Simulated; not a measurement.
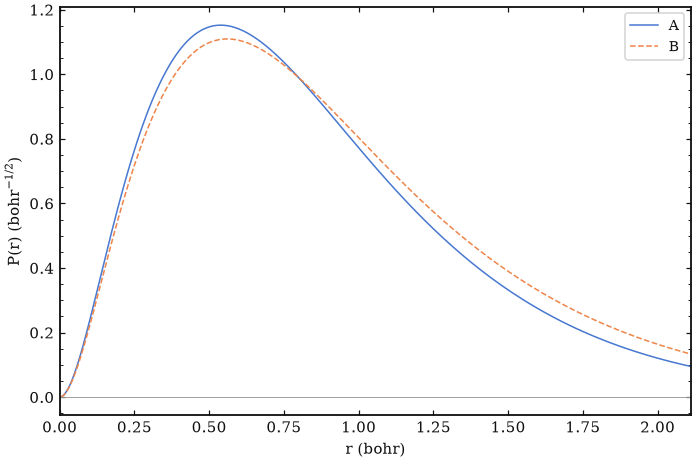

Two charge states of neon were computed: Ne³⁺ in [He] 2s2 2p3 (open shells shared over both j by 2j + 1); Ne⁴⁺ in [He] 2s2 2p2 (open shells shared over both j by 2j + 1). The calculation used the in-house radial solver at this level: Dirac Kohn-Sham, PBE, spin-unpolarised, spherical densities, point nucleus. The speed of light is set to 205.554 atomic units.

The plot shows P(r) = r R(r) of the 2p1/2 orbital in both runs (large components where relativistic).

> Which curve belongs to which run?

A is Ne⁴⁺ in [He] 2s2 2p2 (open shells shared over both j by 2j + 1) (⟨r⟩ = 0.707 bohr, eigenvalue −109.2 eV); B is Ne³⁺ in [He] 2s2 2p3 (open shells shared over both j by 2j + 1) (⟨r⟩ = 0.754 bohr, eigenvalue −80.6 eV). Fewer electrons screen less, so the orbital shrinks.

Time and hardware: two timed runs behind this took 0.06 s of wall time each, on one thread (processor not recorded).
